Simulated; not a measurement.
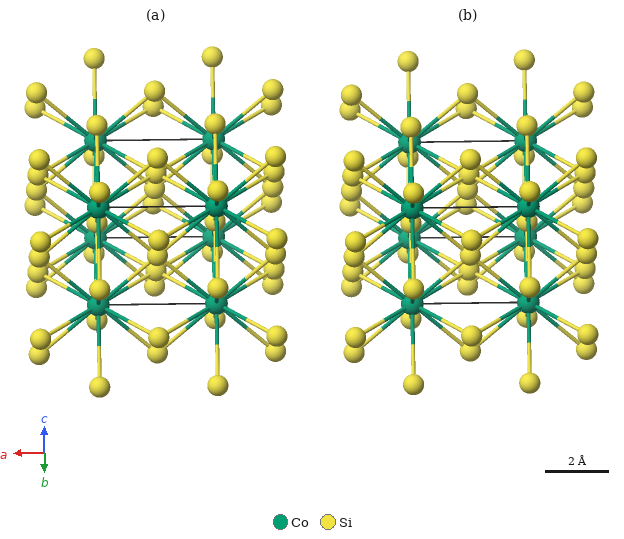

The structure of crystalline CoSi3 (built on the Cu3Au (L1_2)_221 type) (coarse preliminary run) before (left) and after (right) a relaxation, at one scale.

The picture is a ball-and-stick view of the cell of the calculation, seen from a free direction.

Case: Cu3Au (L1_2) type (Pm-3m, No. 221).

Theory: DFT PBE, scalar-relativistic, plane waves, PAW.

The input:
```yaml
crystal:
  lattice:
    - [3.7671724314, 0.0, 0.0]
    - [0.0, 3.7671724314, 0.0]
    - [0.0, 0.0, 3.7671724314]
  atoms:
    - { symbol: Co, position: [0.0, 0.0, 0.0], spin: 0.8 }
    - { symbol: Si, position: [0.0, 0.5, 0.5] }
    - { symbol: Si, position: [0.5, 0.0, 0.5] }
    - { symbol: Si, position: [0.5, 0.5, 0.0] }
basis:
  ecutwfc: 420
kpoints:
  mp_grid: { grid: [4, 4, 4] }
hamiltonian:
  xc: pbe
scf:
  occupations: { method: gaussian, width: 0.1 }
  lower_state_search: "off"
output:
  forces: true
  stress: true
  eigenvalues: true
  populations: true
magnetization:
  spin_polarized: true
relax:
  adjacent_minimum: "off"
  f_tol: 0.04
  max_steps: 70
  cell: { stress_tol: 0.4 }
```

Launched with:
```bash
dft run input.yaml --threads 1 --pin off --max-ram 2560MiB --backend cpu --events-out ev --progress --plain --runs-dir out
```

> Describe what moved and what it gained.

No atom moves by more than 0.005 Å relative to the cell. The volume changes by −4.9 %, with a = b = c 3.767 → 3.704 Å (−1.7 %). Some distances before and after: Co1–Si2 2.664 → 2.619 Å. The space group stays Pm-3m (No. 221). Over 2 accepted moves (3 points after the start) the energy falls by 49.0 meV per cell of the calculation. All forces vanish by symmetry, so only the cell relaxes. Pressure: −5.82 GPa at the start and 0.05 GPa at the end. The SCF was repeated once at an unchanged geometry on a basis and grid sized afresh for the cell, which shifted the energy by 0.8 meV per cell of the calculation at most. Cost: 40 s on 1 thread of Intel(R) Xeon(R) Processor @ 2.50GHz (Skylake/Cascade Lake), with other jobs on the host, peak memory 0.34 GiB.

Limits of the set-up: the k-point mesh is coarse for a cell with partly filled bands.
